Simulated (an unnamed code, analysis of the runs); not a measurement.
# Scatterers in a linear Ti chain, part 3 of 6

Which defect blocks the current most, and in which spin?

unnamed code; DFT PBE, plane waves, PAW; relaxation of a chain's period (the session's first sound run).

So far, conductance of the junction (G₀): step 4 (transmission between the leads, 12 atoms, defect one atom …) 1.88. Also absolute moment (μB): step 2 (the relaxed wire) 3.02; step 3 (channels of the lead, other starting moments, k-mesh 1×1×31) 3.02.

## (5) Landauer integrals, 12 atoms

This step: Landauer integrals over the computed T(E), interpolated linearly between its energies (analysis of the runs above).

Conductance and thermopower are moments of T(E) over the thermal window; sliding the window along E stands for a gate that leaves T(E) rigid.

This step gave:

```yaml
conductance_at_300_k_interpolated_from_t_e: 1.883 G₀
thermopower_at_300_k: -4.414 μV/K
lorenz_number_over_l0: 0.9912
spin_polarisation_of_the_transmission: 47.13 %
```

T(E) held rigid; rough near sharp steps of T(E). Conductance at 300 K against shift of the leads' level:

```tsv
shift of the leads' level (eV)	conductance at 300 K (G₀)
-1.50	1.000
-1.25	1.20
-1.00	2.00
-0.75	2.35
-0.50	2.42
-0.25	2.09
0.00	1.88
0.25	2.00
0.50	2.63
0.75	2.64
1.00	2.33
1.25	1.91
1.50	2.01
```

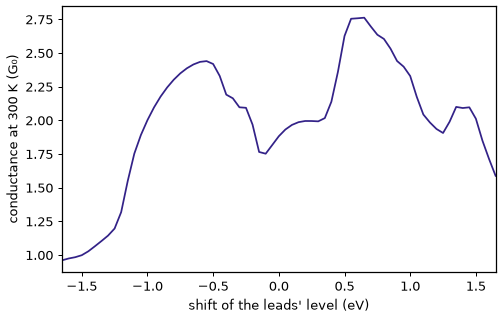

Conductance at 300 K, plotted against shift of the leads' level.

T(E) held rigid; rough near sharp steps of T(E). The thermopower at 300 K by shift of the leads' level:

```tsv
shift of the leads' level (eV)	thermopower at 300 K (μV/K)
-1.50	-3.19
-1.25	-10.1
-1.00	-7.54
-0.75	-2.65
-0.50	3.09
-0.25	2.55
0.00	-4.41
0.25	0.0363
0.50	-11.4
0.75	2.32
1.00	7.10
1.25	-1.37
1.50	9.96
```

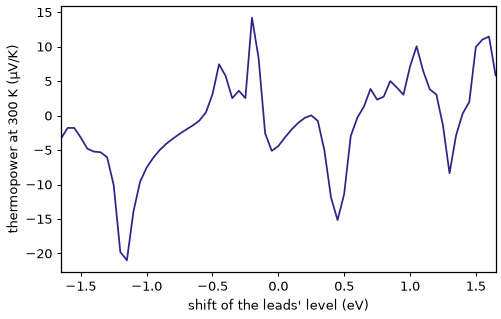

Thermopower at 300 K, plotted against shift of the leads' level.

The two levels move by half the bias each and T(E) is held rigid. Table of current from the zero-bias T(E) by bias:

```tsv
bias (V)	current from the zero-bias T(E) (μA)
0.000	0
0.100	14.6
0.200	29.0
0.300	43.5
0.400	58.4
0.500	74.1
0.600	89.9
0.700	106
0.800	122
0.900	140
1.000	159
1.100	179
1.200	199
1.300	219
1.400	239
1.500	258
1.600	277
1.700	296
1.800	314
1.900	332
2.000	349
```

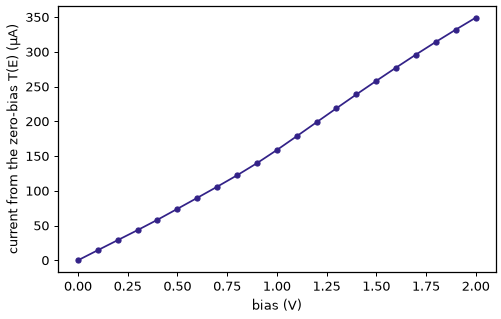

Current from the zero-bias T(E), plotted against bias.

By hand, Mott's formula: S = −(π²k²T/3e) d ln T/dE, and π²k²T/3e = 7.33 μV/K × eV at 300 K. The computed T is 3.56 at -0.075 eV and 3.90 at +0.065 eV (both spins added), so d ln T/dE ≈ 0.654 per eV and S ≈ -4.79 μV/K, against -4.41 from the integrals.

The thermopower is -4.41 μV/K. The Lorenz ratio is 0.99, where the Wiedemann-Franz law gives 1. Moving the level by up to 0.1 eV either way gives -5.1 to -2.0 μV/K.

## (6) Relaxing the junction, 13 atoms, defect H placed at the side, bridge site

This step: DFT PBE, plane waves, PAW; relaxation of a junction in a chain, ends held (unnamed code).

System of this step: linear Ti chain, H placed at the side, bridge site. The cell holds 13 atoms: 12 Ti and 1 H. Its edges and angles: a = 7.500 Å, b = 7.500 Å, c = 31.569 Å, α = 90.0°, β = 90.0°, γ = 90.0°. Regions: held atoms, 7 atoms (7 Ti); free atoms, 6 atoms (5 Ti and 1 H). Vacuum lies along a and b. The structure's axis is c.

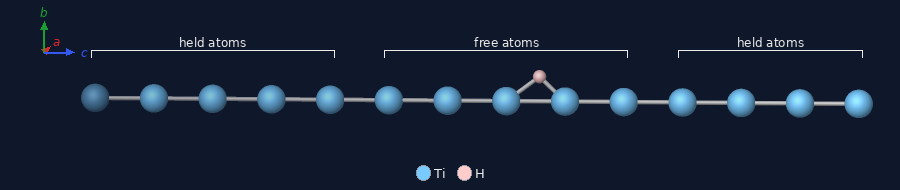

The cell of this step (titanium blue, hydrogen pink). Some periodic images of atoms are drawn too.

6 atoms at the defect are free to relax, while 7 stay where the perfect chain has them, so that the ends still repeat as a lead.

input.yaml

```yaml
crystal:
  lattice:
    - [7.5, 0.0, 0.0]
    - [0.0, 7.5, 0.0]
    - [0.0, 0.0, 31.5688978395]
  atoms:
    - { symbol: Ti, position: [0.5, 0.5, 0.0], spin: 1.94 }
    - { symbol: Ti, position: [0.5, 0.5, 0.083333333], spin: 1.94 }
    - { symbol: Ti, position: [0.5, 0.5, 0.166666667], spin: 1.94 }
    - { symbol: Ti, position: [0.5, 0.5, 0.25], spin: 1.94 }
    - { symbol: Ti, position: [0.5, 0.5, 0.333333333], spin: 1.94 }
    - { symbol: Ti, position: [0.5, 0.5, 0.416666667], spin: 1.94 }
    - { symbol: Ti, position: [0.5, 0.5, 0.5], spin: 1.94 }
    - { symbol: Ti, position: [0.5, 0.5, 0.583333333], spin: 1.94 }
    - { symbol: Ti, position: [0.5, 0.5, 0.666666667], spin: 1.94 }
    - { symbol: Ti, position: [0.5, 0.5, 0.75], spin: 1.94 }
    - { symbol: Ti, position: [0.5, 0.5, 0.833333333], spin: 1.94 }
    - { symbol: Ti, position: [0.5, 0.5, 0.916666667], spin: 1.94 }
    - { symbol: H, position: [0.5, 0.647172056, 0.547135] }
magnetization:
  spin_polarized: true
kpoints:
  mp_grid: { grid: [1, 1, 2] }
scf:
  occupations: { method: fermi_dirac, width: 0.05 }
hamiltonian:
  xc: pbe
relax:
  constraints: [{ sites: [0, 1, 2, 3, 9, 10, 11] }]
  f_tol: 0.03
  max_steps: 40
```

Started as:

```bash
> dft run input.yaml --threads 4 --pin off --max-ram 8192MiB --backend cpu --events-out ev --progress --plain --runs-dir out
```

Numbers of over 12 decimals in the logs are rounded to 6 here.

What it wrote:

```text
[...]
Crystal: 13 atoms, lattice volume = 1775.751 Å³
Basis set: ecut = 420 eV, 34681 PW (Γ), exchange–correlation on 108×108×432 points (8 copies of the dense FFT grid, shifted against one another)
Bands: 101, of which v1, the nominal top of the filled ones, is band 73 counted from 1 (72 counted from 0)
Symmetry: 2 space group operations
[...]
k-points: 2
[...]
Starting moments: Σ|m| = 23.28 μB on 12 of 13 sites
[...]
SCF iter   1: F=—  HF=-29961.870009 eV  |F-HF|=—  |Δ(HF+E_count)|=         —  Δρ=1.34e-2 (↑1.21e-2 ↓1.34e-2)  dr2=2.38e1  dr2_m=9.18e-2  M=24.601 μB ∫|m|=24.621 μB  β_m=0.30  ethr=3.10e-3  ⟨swp⟩=8.2  Hψ=1601  notcnv=0
[...]
SCF iter  20: F=-29968.412899 eV  HF=-29968.412898 eV  |F-HF|=4.57e-7  |Δ(HF+E_count)|=   1.87e-6  Δρ=8.97e-6 (↑8.97e-6 ↓5.57e-6)  dr2=1.83e-6  dr2_m=5.50e-7  M=35.221 μB ∫|m|=35.244 μB  ethr=2.16e-9  ⟨swp⟩=2.2  Hψ=1263  notcnv=0
[...]
SCF 1 converged in 20 iterations: F = -29968.412899 eV  dr2 = 1.83e-6
[...]
relax step   1: F+E_penalty+E_count = -29968.41289872 eV  Δ(F+E_penalty+E_count) = +0.000e0 eV  max|allowed force component| = 2.127e0 eV/Å  Δτ_max = 0.0000 Å  (20 SCF iters, dr2 threshold 2.25e-5 eV, accepted)
Bands: 117, of which v1, the nominal top of the filled ones, is band 73 counted from 1 (72 counted from 0)
[...]
SCF iter   8: F=-29968.767983 eV  HF=-29968.767979 eV  |F-HF|=3.76e-6  |Δ(HF+E_count)|=   6.87e-5  Δρ=2.09e-5 (↑1.51e-5 ↓2.09e-5)  dr2=1.96e-5  dr2_m=3.45e-6  M=35.111 μB ∫|m|=35.143 μB  ethr=2.72e-8  ⟨swp⟩=4.8  Hψ=1211  notcnv=0
SCF 2 converged in 8 iterations: F = -29968.767983 eV  dr2 = 1.96e-5
relax step   2: F+E_penalty+E_count = -29968.76798313 eV  Δ(F+E_penalty+E_count) = -3.551e-1 eV  max|allowed force component| = 6.037e-1 eV/Å  Δτ_max = 0.1439 Å  (8 SCF iters, dr2 threshold 1.00e-4 eV, accepted)
SCF iter   1: F=—  HF=-29968.671072 eV  |F-HF|=—  |Δ(HF+E_count)|=         —  Δρ=4.88e-3 (↑4.88e-3 ↓2.99e-3)  dr2=4.04e-1  dr2_m=1.71e-1  M=34.691 μB ∫|m|=34.732 μB  β_m=0.30  ethr=2.11e-3  ⟨swp⟩=5.5  Hψ=1339  notcnv=0  defer=9
[...]
SCF iter   9: F=-29968.893388 eV  HF=-29968.893390 eV  |F-HF|=1.73e-6  |Δ(HF+E_count)|=   5.75e-5  Δρ=1.66e-5 (↑1.66e-5 ↓1.10e-5)  dr2=8.48e-6  dr2_m=1.86e-6  M=34.673 μB ∫|m|=34.711 μB  ethr=1.57e-8  ⟨swp⟩=2.8  Hψ=1475  notcnv=0
SCF 3 converged in 9 iterations: F = -29968.893388 eV  dr2 = 8.48e-6
[...]
relax step   3: F+E_penalty+E_count = -29968.89338783 eV  Δ(F+E_penalty+E_count) = -1.254e-1 eV  max|allowed force component| = 3.256e-1 eV/Å  Δτ_max = 0.1934 Å  (9 SCF iters, dr2 threshold 2.28e-5 eV, accepted)
[... from here on, the SCF cycles and remarks between the steps are left out ...]
relax step   4: F+E_penalty+E_count = -29969.29503956 eV  Δ(F+E_penalty+E_count) = -4.017e-1 eV  max|allowed force component| = 2.075e0 eV/Å  Δτ_max = 0.1993 Å  (17 SCF iters, dr2 threshold 8.55e-6 eV, accepted)
relax step   5: F+E_penalty+E_count = -29969.54664642 eV  Δ(F+E_penalty+E_count) = -2.516e-1 eV  max|allowed force component| = 2.113e0 eV/Å  Δτ_max = 0.1946 Å  (10 SCF iters, dr2 threshold 1.00e-4 eV, accepted)
relax step   6: F+E_penalty+E_count = -29969.70452204 eV  Δ(F+E_penalty+E_count) = -1.579e-1 eV  max|allowed force component| = 6.119e-1 eV/Å  Δτ_max = 0.1950 Å  (8 SCF iters, dr2 threshold 1.00e-4 eV, accepted)
relax step   7: F+E_penalty+E_count = -29969.75092912 eV  Δ(F+E_penalty+E_count) = -4.641e-2 eV  max|allowed force component| = 1.327e-1 eV/Å  Δτ_max = 0.1944 Å  (11 SCF iters, dr2 threshold 3.14e-5 eV, accepted)
relax step   8: F+E_penalty+E_count = -29969.77221746 eV  Δ(F+E_penalty+E_count) = -2.129e-2 eV  max|allowed force component| = 1.546e-1 eV/Å  Δτ_max = 0.2000 Å  (20 SCF iters, dr2 threshold 1.10e-6 eV, accepted)
relax step   9: F+E_penalty+E_count = -29969.78995037 eV  Δ(F+E_penalty+E_count) = -1.773e-2 eV  max|allowed force component| = 9.875e-2 eV/Å  Δτ_max = 0.1995 Å  (23 SCF iters, dr2 threshold 1.49e-6 eV, accepted)
relax step  10: F+E_penalty+E_count = -29969.78647010 eV  Δ(F+E_penalty+E_count) = +3.480e-3 eV  max|allowed force component| = 1.838e-1 eV/Å  Δτ_max = 0.2000 Å  (22 SCF iters, dr2 threshold 3.98e-6 eV, rejected (line search))
relax step  11: F+E_penalty+E_count = -29969.80082970 eV  Δ(F+E_penalty+E_count) = -1.088e-2 eV  max|allowed force component| = 5.323e-2 eV/Å  Δτ_max = 0.0969 Å  (26 SCF iters, accepted)
relax step  12: F+E_penalty+E_count = -29969.80257451 eV  Δ(F+E_penalty+E_count) = -1.745e-3 eV  max|allowed force component| = 2.201e-2 eV/Å  Δτ_max = 0.0975 Å  (23 SCF iters, accepted)
relax step  13: F+E_penalty+E_count = -29969.80307912 eV  Δ(F+E_penalty+E_count) = -5.046e-4 eV  max|allowed force component| = 9.360e-3 eV/Å  Δτ_max = 0.0264 Å  (16 SCF iters, accepted)
relax step  14: F+E_penalty+E_count = -29969.80345603 eV  Δ(F+E_penalty+E_count) = -3.769e-4 eV  max|allowed force component| = 1.511e-2 eV/Å  Δτ_max = 0.0366 Å  (20 SCF iters, accepted)
SCF iter   1: F=—  HF=-29969.781144 eV  |F-HF|=—  |Δ(HF+E_count)|=         —  Δρ=1.65e-3 (↑1.65e-3 ↓1.48e-3)  dr2=7.25e-2  dr2_m=2.70e-2  M=30.911 μB ∫|m|=30.951 μB  β_m=0.30  ethr=6.19e-4  ⟨swp⟩=4.8  Hψ=1081  notcnv=0  defer=43
[...]
SCF iter  20: F=-29969.803542 eV  HF=-29969.803542 eV  |F-HF|=8.35e-9  |Δ(HF+E_count)|=   7.91e-8  Δρ=1.01e-6 (↑1.01e-6 ↓2.65e-7)  dr2=4.64e-8  dr2_m=4.08e-9  M=30.917 μB ∫|m|=30.958 μB  ethr=3.18e-11  ⟨swp⟩=2.0  Hψ=1355  notcnv=0
SCF 15 converged in 20 iterations: F = -29969.803542 eV  dr2 = 4.64e-8
relax step  15: F+E_penalty+E_count = -29969.80354168 eV  Δ(F+E_penalty+E_count) = -8.565e-5 eV  max|allowed force component| = 2.736e-2 eV/Å  Δτ_max = 0.0737 Å  (20 SCF iters, accepted)
an SCF from ferrimagnetic starting moments (2.09, 2.11, 2.08, 2.08, 2.10, 2.05, -1.94, -1.94, 2.05, 2.08, 2.11, 2.10, 0.00 Bohr magnetons, atom by atom) was not made, so that it is not known whether that order lies lower: the deck asks for what bars it, or types moments that do (magnetization.spin_polarized, in the input reference, names some of the keys), or the run goes by scf.lower_state_search: light, the default, which as a rule tries one only behind a close that has lost an order of both signs, or on which an open d or half-filled 4f shell of a PAW file has lost a moment that was set nearer to Hund's than to what is left; [rest of the remark cut]
SCF converged after 20 iterations
Magnetization: 30.9170 μB (87.9585 up, 57.0415 down)
Absolute magnetization: 30.9584 μB (∫|ρ↑−ρ↓|, with the PAW one-centre terms)
[...]
Per-site moments (μB) at R_I (Å): [(1.938492, 1.085181), (1.955143, 1.085181), (1.924857, 1.085181), (1.934160, 1.085181), (1.784002, 0.991975), (1.741062, 0.991975), (0.319206, 0.760280), (0.312684, 0.760153), (1.829309, 1.039140), (1.855729, 1.039140), (1.948923, 1.085181), (1.946836, 1.085181), (0.00353198, 0.760153)]
Free energy (F): -29969.803542 eV
[...]
Internal energy: -29969.690856 eV  (E = F + TS)
E sigma→0 (E₀):  -29969.747199 eV
Entropy (-TS):   -0.112685 eV (-8.668 meV/atom)
Fermi energy:    -1.194347 eV
[...]
--- Forces (eV/Å), atoms counted from 1 ---
  atom   1  Ti     0.00000000     0.02299979    -0.04306455
  atom   2  Ti     0.00000000    -0.03257389    -0.19481754
  atom   3  Ti     0.00000000     0.01447556     0.71478968
  atom   4  Ti     0.00000000     0.01397929    -0.15633500
  atom   5  Ti     0.00000000    -0.00585559     0.00010462
  atom   6  Ti     0.00000000    -0.00365431     0.02492298
  atom   7  Ti     0.00000000     0.00545069    -0.01611416
  atom   8  Ti     0.00000000    -0.00314954    -0.00064282
  atom   9  Ti     0.00000000    -0.00091192     0.02736281
  atom  10  Ti     0.00000000     0.00002385    -0.71224376
  atom  11  Ti     0.00000000     0.02246947     0.31926681
  atom  12  Ti     0.00000000    -0.03668664     0.04384803
  atom  13  H      0.00000000     0.00360411    -0.00699550
  max |Σ_I F_I| component: 1.71e-4 eV/Å
--- Relaxed structure (15 steps of the walk, 14 accepted, 0 SCFs on fresh bases) ---
  F+E_penalty+E_count = -29969.80354168 eV   max|allowed force component| = 2.736e-2 eV/Å
  atoms:
    - { symbol: Ti, position: [0.5, 0.5, 0.0] }
    - { symbol: Ti, position: [0.5, 0.5, 0.083333333] }
    - { symbol: Ti, position: [0.5, 0.5, 0.166666667] }
    - { symbol: Ti, position: [0.5, 0.5, 0.25] }
    - { symbol: Ti, position: [0.5, 0.370992, 0.342225] }
    - { symbol: Ti, position: [0.5, 0.530920, 0.408249] }
    - { symbol: Ti, position: [0.5, 0.481490, 0.507119] }
    - { symbol: Ti, position: [0.5, 0.466686, 0.569898] }
    - { symbol: Ti, position: [0.5, 0.466583, 0.670598] }
    - { symbol: Ti, position: [0.5, 0.5, 0.75] }
    - { symbol: Ti, position: [0.5, 0.5, 0.833333333] }
    - { symbol: Ti, position: [0.5, 0.5, 0.916666667] }
    - { symbol: H, position: [0.5, 0.680811, 0.541269] }
```

The job ended after 6.1 min (4 threads of Intel Xeon Platinum 8488C (Sapphire Rapids), shared host; peak memory 3.8 GiB).

The steps of the relaxation:

```tsv
step	energy less that of the first step (eV)	largest force component (eV/Å)
1	0.0000	2.1266
2	-0.3551	0.6037
3	-0.4805	0.3256
4	-0.8821	2.0748
5	-1.1337	2.1133
6	-1.2916	0.6119
7	-1.3380	0.1327
8	-1.3593	0.1546
9	-1.3771	0.0988
10	-1.3736	0.1838
11	-1.3879	0.0532
12	-1.3897	0.0220
13	-1.3902	0.0094
14	-1.3906	0.0151
15	-1.3906	0.0274
```

Relaxation step 10 was tried and not accepted.

The run keeps the 2 symmetry operations that it works with, so distortions that break them were not tested.

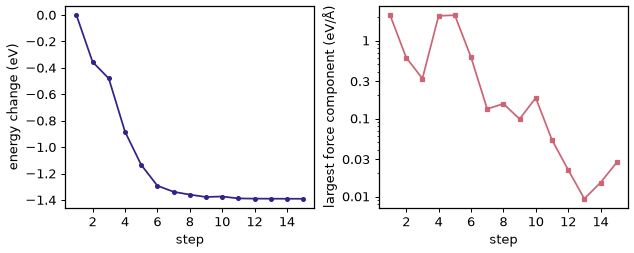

Energy and largest force along the relaxation.

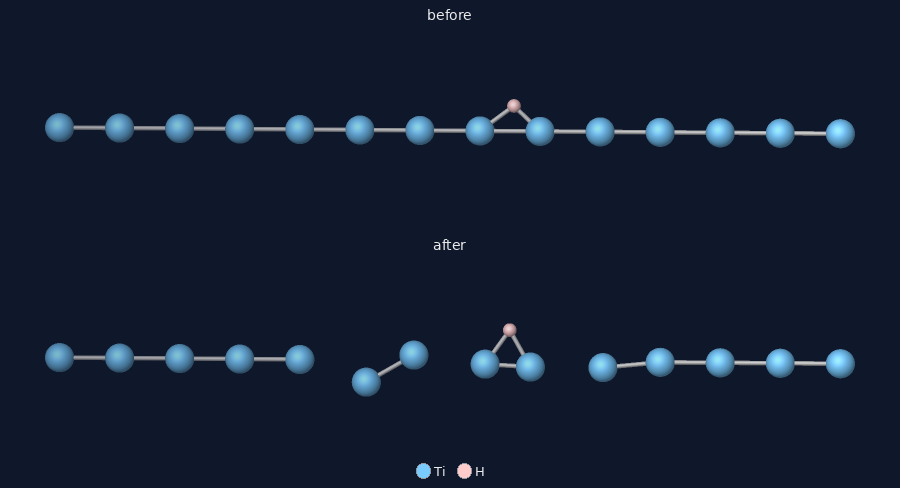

Before and after, at one scale.

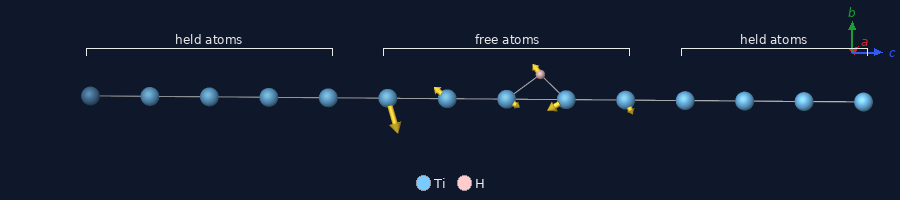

Displacements in the relaxation, exaggerated; the longest in the cell stands for 1.01 Å. Some periodic images of atoms are drawn too.

The atoms that moved most (Å):

```tsv
atom	dx	dy	dz	length
Ti5	0.000	-0.968	0.281	1.007
Ti8	0.000	-0.250	-0.424	0.492
Ti6	0.000	0.232	-0.266	0.353
H13	0.000	0.252	-0.185	0.313
Ti9	0.000	-0.251	0.124	0.280
Ti7	0.000	-0.139	0.225	0.264
```

The relaxed structure:

```cif
data_structure
_symmetry_space_group_name_H-M 'P 1'
_symmetry_Int_Tables_number 1
_cell_length_a 7.5000
_cell_length_b 7.5000
_cell_length_c 31.5689
_cell_angle_alpha 90.000
_cell_angle_beta 90.000
_cell_angle_gamma 90.000
_cell_volume 1775.75
loop_
_atom_site_label
_atom_site_type_symbol
_atom_site_fract_x
_atom_site_fract_y
_atom_site_fract_z
_atom_site_occupancy
Ti1 Ti 0.50000 0.50000 0.00000 1
Ti2 Ti 0.50000 0.50000 0.08333 1
Ti3 Ti 0.50000 0.50000 0.16667 1
Ti4 Ti 0.50000 0.50000 0.25000 1
Ti5 Ti 0.50000 0.37099 0.34223 1
Ti6 Ti 0.50000 0.53092 0.40825 1
Ti7 Ti 0.50000 0.48149 0.50712 1
Ti8 Ti 0.50000 0.46669 0.56990 1
Ti9 Ti 0.50000 0.46658 0.67060 1
Ti10 Ti 0.50000 0.50000 0.75000 1
Ti11 Ti 0.50000 0.50000 0.83333 1
Ti12 Ti 0.50000 0.50000 0.91667 1
H13 H 0.50000 0.68081 0.54127 1
```

This step gave:

| Quantity | Value |
| --- | --- |
| energy at zero smearing | -29969.7472 eV |
| total moment | 30.92 μB |
| absolute moment | 30.96 μB |

Site moment by atom:

```tsv
atom	site moment (μB)
Ti1	1.94
Ti2	1.96
Ti3	1.92
Ti4	1.93
Ti5	1.78
Ti6	1.74
Ti7	0.32
Ti8	0.31
Ti9	1.83
Ti10	1.86
Ti11	1.95
Ti12	1.95
H13	0.00
```

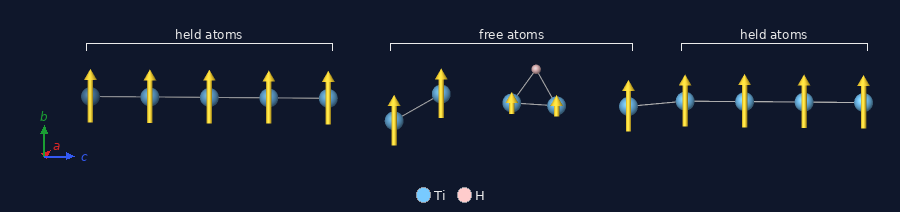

Site moment as arrows, the longest 1.96 μB. Up and down stand for the sign. Arrows give size and sign along the axis of quantisation, drawn up and down the page. Each arrow also spans its atom, so small moments look longer than they are. Some periodic images of atoms are drawn too.

The largest force component on a free atom ends at 0.027 eV/Å, under the limit of 0.03. H ends nearest to Ti at 1.84 Å and Ti at 1.84 Å. 2 atoms of the wire itself, hydrogen apart, moved by over 0.45 Å, up to 1.01 Å.

[end of part 3 of 6]

[Logs are printed without paths, hosts, clocks, repeated set-up lines and the standing remarks that a program may print on its own settings, such as how far it seeks lower states.]

[Hosts, paths, dates, database ids (printed as entryN), source tags and the programs' standing remarks are cut or masked in the printed files.]
